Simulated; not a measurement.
Geometry relaxation of SiH5ClO2

- system: SiH5ClO2
- method: RKS PBE0/6-31G*

The input holds or restrains some coordinates. It belongs to a series of runs on one base structure; here: pulled along the bonds that form and break, towards end A. Figures and captions count atoms from 1; the log counts them from 0 in places.

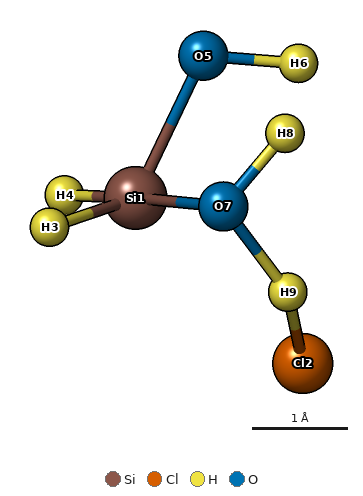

Figure 1. The starting structure (ball-and-stick view, seen at a tilt; atoms are numbered from 1 in the order of the input). Bond lengths as drawn: Cl–H 1.53 Å, H–O 1.01 to 1.26 Å, H–Si 1.46 Å and O–Si 1.68 to 1.98 Å.

Input file:
```yaml
crystal:
  periodic: [false, false, false]
  atoms:
    - { symbol: Si, position_ang: [0.0, 0.0, 0.0] }
    - { symbol: Cl, position_ang: [0.0, 0.0, 2.48] }
    - { symbol: H, position_ang: [1.3768, 0.0, -0.4862] }
    - { symbol: H, position_ang: [-0.6877, 1.1914, -0.4862] }
    - { symbol: O, position_ang: [-0.7913, -1.3709, -0.5594] }
    - { symbol: H, position_ang: [-1.2459, -1.8365, 0.2129] }
    - { symbol: O, position_ang: [1.0334, -1.5693, 0.6243] }
    - { symbol: H, position_ang: [0.4671, -2.4013, 0.5398] }
    - { symbol: H, position_ang: [0.7454, -1.1319, 1.769] }
basis:
  gaussian: { orbitals: "6-31G*" }
hamiltonian:
  xc: pbe0
relax:
  f_tol: 0.15
  max_steps: 25
  restrain:
    - { distance: [0, 6], at: 2.88, k: 30.0 }
    - { distance: [8, 1], at: 2.57, k: 30.0 }
    - { distance: [0, 1], at: 2.13, k: 30.0 }
    - { distance: [8, 6], at: 1.01, k: 30.0 }
```

Run on 1 thread of Arm Neoverse N1, 98 GiB of memory available, shared host.

Run as:
```bash
dft run input.yaml --threads 1 --pin off --max-ram 2048MiB --backend cpu --events-out ev --progress --plain --runs-dir out
```

Output:
```
The last accepted step is kept in [file] (removed where the run ends without a failure and the disk answers)
Engine: dft, aarch64-unknown-linux-gnu
Functional definition: PBE0
  parameter a = 0.25
  parameter kappa = 0.804
  parameter beta = 0.06672455060314922
  exchange = (1 - a)*pbe_x(kappa = kappa, mu = beta*pi^2/3) + a*exact_x
  correlation = pbe_c(beta = beta)
801 factors; integrals over basis functions are off by at most 6.1e-4 eV
mean field evaluation 1: about -24554.5900 eV, gradient 6.3e1 eV
mean field evaluation 2: about -24534.5779 eV, gradient 1.2e2 eV
mean field evaluation 4: about -24561.4307 eV, gradient 6.9e0 eV
mean field evaluation 8: about -24561.5524 eV, gradient 4.0e-1 eV
mean field evaluation 16: about -24561.5529 eV, gradient 4.4e-5 eV
mean field -24561.55286639 eV, -902.6204194215 hartree, gradient 4.4e-5 eV, S^2 0.000000; 0 other end points of the search recorded, 0 dependent functions left out
the calculation of the forces begins
reference -24561.55288978 eV, -902.6204202808 hartree; 26, 26 occupied and 52, 52 virtual orbitals, 801 factors
relax step   1: F+E_penalty+E_count = -24561.55286639 eV  Δ(F+E_penalty+E_count) = +0.000e0 eV  max|allowed force component| = 4.495e0 eV/Å  E_restraint = 31.12563108 eV  max|allowed force component, restraints' pulls added| = 2.755e1 eV/Å  Δτ_max = 0.0000 Å  (27 SCF iters, accepted)
  distance Si 0 - O 6 = 1.9800 Å
  distance H 8 - Cl 1 = 1.5305 Å
  distance Si 0 - Cl 1 = 2.4800 Å
  distance H 8 - O 6 = 1.2588 Å
these checks for a lower state are left out or cut short: starts, cluster_reference, orbital_swaps, neighbouring_geometries, increment
801 factors; integrals over basis functions are off by at most 5.8e-4 eV
mean field -24562.77981783 eV, -902.6655090551 hartree, gradient 7.9e-6 eV, S^2 0.000000; 0 other end points of the search recorded, 0 dependent functions left out
[... from here on the field's lines of each further geometry are left out, up to the last ...]
relax step   2: F+E_penalty+E_count = -24562.77981783 eV  Δ(F+E_penalty+E_count) = -1.227e0 eV  max|allowed force component| = 3.947e0 eV/Å  E_restraint = 15.17343034 eV  max|allowed force component, restraints' pulls added| = 1.910e1 eV/Å  Δτ_max = 0.1949 Å  (33 SCF iters, accepted)
relax step   3: F+E_penalty+E_count = -24563.31651609 eV  Δ(F+E_penalty+E_count) = -5.367e-1 eV  max|allowed force component| = 4.321e0 eV/Å  E_restraint = 5.36982883 eV  max|allowed force component, restraints' pulls added| = 1.121e1 eV/Å  Δτ_max = 0.1946 Å  (29 SCF iters, accepted)
relax step   4: F+E_penalty+E_count = -24563.91240372 eV  Δ(F+E_penalty+E_count) = -5.959e-1 eV  max|allowed force component| = 3.320e0 eV/Å  E_restraint = 0.81335959 eV  max|allowed force component, restraints' pulls added| = 5.947e0 eV/Å  Δτ_max = 0.1951 Å  (28 SCF iters, accepted)
relax step   5: F+E_penalty+E_count = -24564.60658216 eV  Δ(F+E_penalty+E_count) = -6.942e-1 eV  max|allowed force component| = 1.269e0 eV/Å  E_restraint = 0.03286693 eV  max|allowed force component, restraints' pulls added| = 1.269e0 eV/Å  Δτ_max = 0.1927 Å  (28 SCF iters, accepted)
relax step   6: F+E_penalty+E_count = -24564.74497762 eV  Δ(F+E_penalty+E_count) = -1.384e-1 eV  max|allowed force component| = 7.268e-1 eV/Å  E_restraint = 0.01540441 eV  max|allowed force component, restraints' pulls added| = 5.366e-1 eV/Å  Δτ_max = 0.2000 Å  (28 SCF iters, accepted)
relax step   7: F+E_penalty+E_count = -24564.77914594 eV  Δ(F+E_penalty+E_count) = -3.417e-2 eV  max|allowed force component| = 7.759e-1 eV/Å  E_restraint = 0.01498041 eV  max|allowed force component, restraints' pulls added| = 3.309e-1 eV/Å  Δτ_max = 0.1523 Å  (29 SCF iters, accepted)
relax step   8: F+E_penalty+E_count = -24564.77337611 eV  Δ(F+E_penalty+E_count) = +5.770e-3 eV  max|allowed force component| = 1.661e0 eV/Å  E_restraint = 0.00874873 eV  max|allowed force component, restraints' pulls added| = 1.661e0 eV/Å  Δτ_max = 0.1939 Å  (27 SCF iters, accepted)
relax step   9: F+E_penalty+E_count = -24564.85796665 eV  Δ(F+E_penalty+E_count) = -8.459e-2 eV  max|allowed force component| = 7.689e-1 eV/Å  E_restraint = 0.01453551 eV  max|allowed force component, restraints' pulls added| = 3.467e-1 eV/Å  Δτ_max = 0.2000 Å  (27 SCF iters, accepted)
relax step  10: F+E_penalty+E_count = -24564.86422476 eV  Δ(F+E_penalty+E_count) = -6.258e-3 eV  max|allowed force component| = 7.603e-1 eV/Å  E_restraint = 0.01580787 eV  max|allowed force component, restraints' pulls added| = 4.706e-1 eV/Å  Δτ_max = 0.1796 Å  (27 SCF iters, accepted)
the calculation of the forces begins
reference -24564.88136375 eV, -902.7427394432 hartree; 26, 26 occupied and 52, 52 virtual orbitals, 801 factors
relax step  11: F+E_penalty+E_count = -24564.88134010 eV  Δ(F+E_penalty+E_count) = -1.712e-2 eV  max|allowed force component| = 7.045e-1 eV/Å  E_restraint = 0.01487927 eV  max|allowed force component, restraints' pulls added| = 1.082e-1 eV/Å  Δτ_max = 0.0824 Å  (28 SCF iters, accepted)
  distance Si 0 - O 6 = 2.8808 Å
  distance H 8 - Cl 1 = 2.5737 Å
  distance Si 0 - Cl 1 = 2.1133 Å
  distance H 8 - O 6 = 0.9836 Å
801 factors; integrals over basis functions are off by at most 7.7e-4 eV
mean field evaluation 96: about -24564.8633 eV, gradient 1.4e-1 eV
```

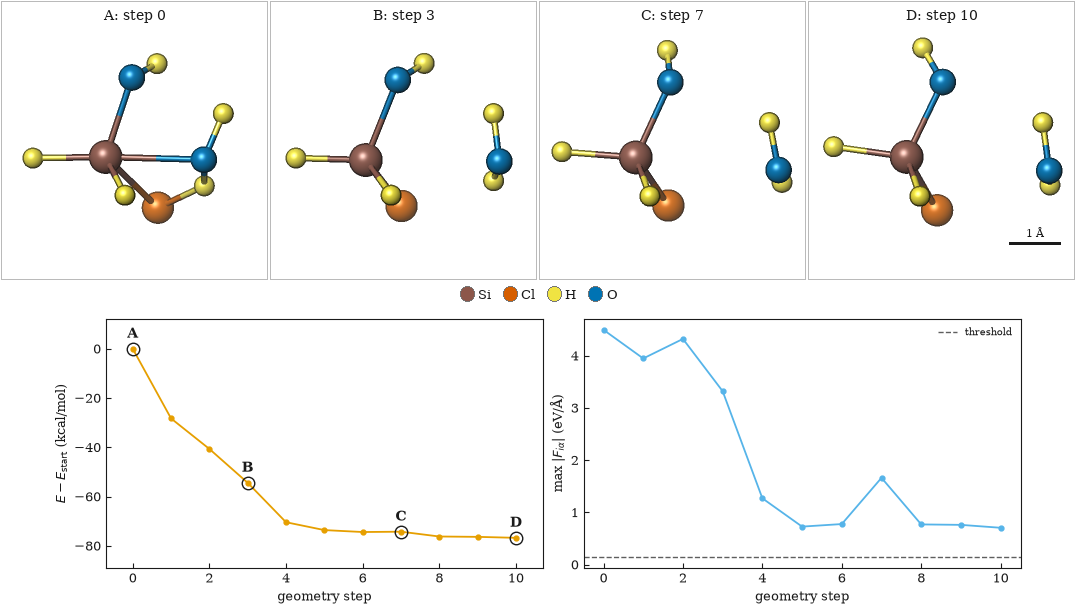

Figure 2. Frames of the restrained relaxation (ball-and-stick view, seen at a tilt) above the curves, on which the letters mark them (the first geometry is step 0 here and step 1 in the log).

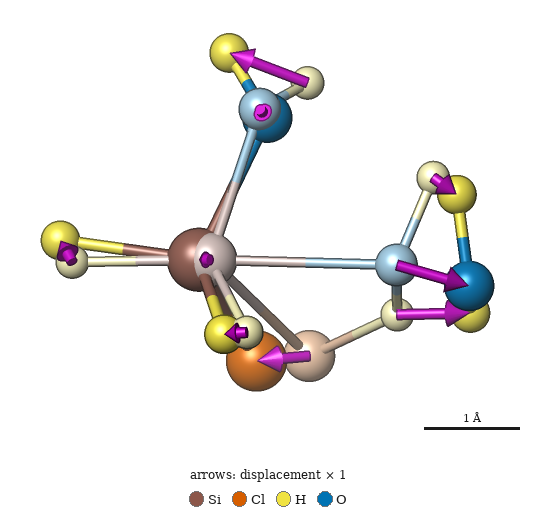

Figure 3. Start (faint) and end (solid) with the displacements as pink arrows, at true length (ball-and-stick view, seen at a tilt). The two geometries are laid on each other by the best rigid fit. The energy falls by 76.8 kcal/mol in 10 geometry steps. The largest force component goes from 4.5 to 0.7 eV/Å. H6 moves most after the best rigid fit: 0.89 Å. Largest moves by element: H 0.89 Å, O 0.80 Å, Cl 0.59 Å, Si 0.16 Å. Distances before and after: Cl2–H9 1.530 → 2.574 Å, Si1–O7 1.980 → 2.881 Å, Si1–Cl2 2.480 → 2.113 Å, O7–H9 1.259 → 0.984 Å. Bonds break: Cl2–H9 (1.53 → 2.57 Å), Si1–O7 (1.98 → 2.88 Å). Among the angles that change: Cl2–Si1–H4 109.5° → 103.1°, Si1–O5–H6 109.5° → 115.3°, H3–Si1–H4 109.5° → 111.9°. (Atoms are counted from 1 in the order of the input.)

```
mean field -24564.88134010 eV, -902.7427385743 hartree, gradient 6.5e-6 eV, S^2 0.000000; 1 other end points of the search recorded, 0 dependent functions left out
the calculation of the forces begins
reference -24564.88136375 eV, -902.7427394432 hartree; 26, 26 occupied and 52, 52 virtual orbitals, 801 factors
Total energy: -24564.88136375 eV, -902.7427394432 hartree
Atom 0 at    -0.119356     0.114116     0.053621 Å, force    -0.053910     0.139981     0.409926 eV/Å
Atom 1 at    -0.052246     0.422152     2.143271 Å, force    -0.075829     0.000604    -0.500697 eV/Å
Atom 2 at     1.223974     0.228700    -0.529480 Å, force     0.000038    -0.007872     0.016867 eV/Å
Atom 3 at    -1.024726     1.196907    -0.418593 Å, force     0.014225    -0.009920     0.032085 eV/Å
Atom 4 at    -0.817928    -1.342501    -0.331832 Å, force    -0.037314    -0.047903     0.081690 eV/Å
Atom 5 at    -1.784566    -1.356642    -0.304848 Å, force     0.106648     0.046695    -0.028394 eV/Å
Atom 6 at     1.517748    -2.062566     0.992272 Å, force    -0.346718     0.156912     0.634390 eV/Å
Atom 7 at     0.750448    -2.509110     0.600159 Å, force     0.077281     0.017429     0.058656 eV/Å
Atom 8 at     1.204451    -1.809557     1.889629 Å, force     0.315579    -0.295925    -0.704523 eV/Å
Dipole moment:    -0.589569    -0.070874    -0.196884 e Å
```

Trajectory as extended XYZ (Å, eV, eV/Å), 11 frames, from step=1 to step=11:
```
9
Properties=species:S:1:pos:R:3:forces:R:3 step=1 energy=-24561.55287
Si    0.0000    0.0000    0.0000    1.5510  -2.5174  -0.3362
Cl    0.0000    0.0000    2.4800   -0.9476   1.4498  -0.4810
H     1.3768    0.0000   -0.4862    0.2913   1.6371  -0.6268
H    -0.6877    1.1914   -0.4862   -0.7341   0.6066   0.6406
O    -0.7913   -1.3709   -0.5594   -3.6819   0.1738   0.2896
H    -1.2459   -1.8365    0.2129    0.4669   0.9159  -1.7104
O     1.0334   -1.5693    0.6243    0.0874  -1.7937   4.4945
H     0.4671   -2.4013    0.5398    1.4682   1.4246   0.1005
H     0.7454   -1.1319    1.7690    1.4987  -1.8967  -2.3707
9
Properties=species:S:1:pos:R:3:forces:R:3 step=2 energy=-24562.77982
Si   -0.0525    0.0682    0.0322    2.1662  -2.9732   0.2636
Cl   -0.0934    0.1422    2.4545   -0.5000   0.6519  -1.8945
H     1.3656    0.0205   -0.4862   -0.6381   1.1470   0.0921
H    -0.7041    1.2111   -0.4829   -1.1655   1.3612   0.0866
O    -0.8147   -1.3453   -0.5526   -1.7890   0.8051   1.0856
H    -1.2456   -1.8303    0.2012    0.0957   0.6673  -1.2028
O     1.1286   -1.6982    0.7067   -0.5403   0.0297   3.9468
H     0.4723   -2.4112    0.5424    0.9585   0.3772   0.1681
H     0.8417   -1.2754    1.6789    1.4125  -2.0662  -2.5454
9
Properties=species:S:1:pos:R:3:forces:R:3 step=3 energy=-24563.31652
Si   -0.1106    0.1535    0.0693    2.9124  -4.3207   0.6178
Cl   -0.1799    0.2694    2.3982   -0.2679   0.2283  -2.3379
H     1.3479    0.0306   -0.4772   -1.3034   0.9640   0.6199
H    -0.7247    1.2390   -0.4890   -1.7219   2.3314  -0.5804
O    -0.8181   -1.3256   -0.5329   -0.7719   1.5738   1.2622
H    -1.2482   -1.8241    0.1931   -0.1973   0.4175  -0.6691
O     1.2113   -1.8169    0.7754    0.1983  -0.9837   0.3688
H     0.4775   -2.4155    0.5430    0.8153   0.1585  -0.0020
H     0.9425   -1.4289    1.6144    0.3363  -0.3691   0.7208
9
Properties=species:S:1:pos:R:3:forces:R:3 step=4 energy=-24563.91240
Si   -0.1392    0.2000    0.1002    2.1231  -3.3197  -0.0800
Cl   -0.2637    0.3879    2.2911   -0.0387  -0.1002  -1.7744
H     1.3087    0.0548   -0.4523   -1.1648   0.7472   0.7745
H    -0.7667    1.2923   -0.4982   -1.2304   1.6230  -0.4256
O    -0.8280   -1.2821   -0.5028   -0.2218   1.4787   1.1927
H    -1.2599   -1.8109    0.1879   -0.3552   0.2762  -0.3243
O     1.3142   -1.9772    0.8176   -0.2098  -1.1293  -0.5514
H     0.4913   -2.4242    0.5281    1.0193   0.1856  -0.0902
H     1.0413   -1.5591    1.6226    0.0782   0.2386   1.2787
9
Properties=species:S:1:pos:R:3:forces:R:3 step=5 energy=-24564.60658
Si   -0.1217    0.1816    0.0279    0.0277  -0.4881   0.1637
Cl   -0.3044    0.4136    2.1217    0.0928  -0.1494  -0.5214
H     1.2880    0.1323   -0.4042   -0.0824   0.2432   0.0802
H    -0.8404    1.3426   -0.4913   -0.2130   0.3043  -0.1865
O    -0.8822   -1.2267   -0.4684    0.0344   0.1769   0.3679
H    -1.3420   -1.7390    0.2103   -0.2515   0.2523  -0.1294
O     1.4124   -2.1014    0.8842   -1.0654  -0.4542  -0.1957
H     0.5578   -2.4216    0.4944    1.2687   0.2947   0.2997
H     1.1303   -1.6999    1.7196    0.1886  -0.1796   0.1214
9
Properties=species:S:1:pos:R:3:forces:R:3 step=6 energy=-24564.74498
Si   -0.1285    0.1723   -0.0146    0.1969  -0.0955   0.4586
Cl   -0.2218    0.3567    2.0920   -0.0766   0.0395  -0.4999
H     1.2747    0.1965   -0.4748   -0.1580   0.0759  -0.0244
H    -0.8973    1.3313   -0.4994   -0.1075   0.1609  -0.0574
O    -0.8775   -1.2422   -0.4722    0.0977  -0.0507   0.2393
H    -1.4874   -1.6049    0.1835   -0.1640   0.1132  -0.1382
O     1.4562   -2.0390    0.9536   -0.7268  -0.2160   0.5296
H     0.6977   -2.4389    0.4842    0.4889   0.1452   0.0763
H     1.0816   -1.8504    1.8420    0.4494  -0.1725  -0.5840
9
Properties=species:S:1:pos:R:3:forces:R:3 step=7 energy=-24564.77915
Si   -0.1030    0.1677   -0.0108   -0.3405   0.0792   0.5450
Cl   -0.1634    0.3623    2.0933    0.0076   0.0837  -0.4336
H     1.2568    0.2557   -0.5717   -0.0497  -0.0808   0.0530
H    -0.9285    1.3246   -0.4464    0.0184  -0.0405  -0.0305
O    -0.8348   -1.2583   -0.4434    0.3309  -0.1314  -0.1475
H    -1.5785   -1.6007    0.0615   -0.1682   0.2589   0.0498
O     1.4470   -2.0477    0.9953   -0.1102   0.0574   0.7303
H     0.7063   -2.4477    0.5188   -0.0018  -0.0065   0.0095
H     1.0959   -1.8743    1.8976    0.3136  -0.2200  -0.7759
9
Properties=species:S:1:pos:R:3:forces:R:3 step=8 energy=-24564.77338
Si   -0.1039    0.1477    0.0104   -0.2059   0.3058   0.4956
Cl   -0.1329    0.3582    2.1164   -0.0250   0.1135  -0.5003
H     1.2478    0.2422   -0.5722   -0.0743  -0.0727   0.0982
H    -0.9438    1.2961   -0.4442    0.0394  -0.1287   0.0669
O    -0.8060   -1.2899   -0.4121   -1.5586  -0.7684   0.5368
H    -1.7153   -1.5304   -0.0565    1.6609   0.7246  -0.6620
O     1.4763   -2.0424    0.9985    0.0292   0.2391   1.0856
H     0.7294   -2.4429    0.5397   -0.2145  -0.0941  -0.0100
H     1.1463   -1.8572    1.9141    0.3488  -0.3189  -1.1108
9
Properties=species:S:1:pos:R:3:forces:R:3 step=9 energy=-24564.85797
Si   -0.1336    0.1130    0.0311    0.2939   0.2975   0.5519
Cl   -0.1019    0.3871    2.1271   -0.1075   0.0598  -0.4937
H     1.2204    0.1851   -0.5330   -0.0022   0.0224  -0.0034
H    -0.9710    1.2533   -0.4341   -0.0918  -0.1554  -0.0060
O    -0.8129   -1.3511   -0.3503   -0.3162   0.0801   0.0538
H    -1.7675   -1.3895   -0.1885    0.1270  -0.0753  -0.0973
O     1.5219   -2.0372    1.0058   -0.1938   0.1066   0.6558
H     0.7768   -2.4386    0.5349   -0.0192  -0.0693   0.1078
H     1.1656   -1.8405    1.9013    0.3098  -0.2663  -0.7689
9
Properties=species:S:1:pos:R:3:forces:R:3 step=10 energy=-24564.86423
Si   -0.0935    0.1409    0.0453   -0.4646  -0.2018   0.4555
Cl   -0.0425    0.4242    2.1374    0.0273   0.0432  -0.4527
H     1.2384    0.2784   -0.5605   -0.0017   0.0126   0.0508
H    -1.0641    1.1748   -0.3919    0.1118   0.1762  -0.0386
O    -0.7902   -1.3182   -0.3371    0.0052  -0.2298   0.0077
H    -1.7561   -1.3798   -0.3171    0.2107   0.2272  -0.0087
O     1.4843   -2.0804    0.9798   -0.1656   0.2328   0.7603
H     0.7060   -2.5532    0.6537   -0.0316   0.0173  -0.0928
H     1.2155   -1.8051    1.8846    0.3084  -0.2778  -0.6817
9
Properties=species:S:1:pos:R:3:forces:R:3 step=11 energy=-24564.88134
Si   -0.1194    0.1141    0.0536   -0.0539   0.1400   0.4099
Cl   -0.0522    0.4222    2.1433   -0.0758   0.0006  -0.5007
H     1.2240    0.2287   -0.5295    0.0000  -0.0079   0.0169
H    -1.0247    1.1969   -0.4186    0.0142  -0.0099   0.0321
O    -0.8179   -1.3425   -0.3318   -0.0373  -0.0479   0.0817
H    -1.7846   -1.3566   -0.3048    0.1066   0.0467  -0.0284
O     1.5177   -2.0626    0.9923   -0.3467   0.1569   0.6344
H     0.7504   -2.5091    0.6002    0.0773   0.0174   0.0587
H     1.2045   -1.8096    1.8896    0.3156  -0.2959  -0.7045
```

Summary:

- outcome: converged under the restraints of the input
- total energy: −24564.8814 eV
- mean-field energy: −24564.8814 eV
- largest force (length of the vector) at the end, held atoms and coordinates included: 0.827 eV/Å
- wall time: 77 s
- peak memory: 0.15 GiB
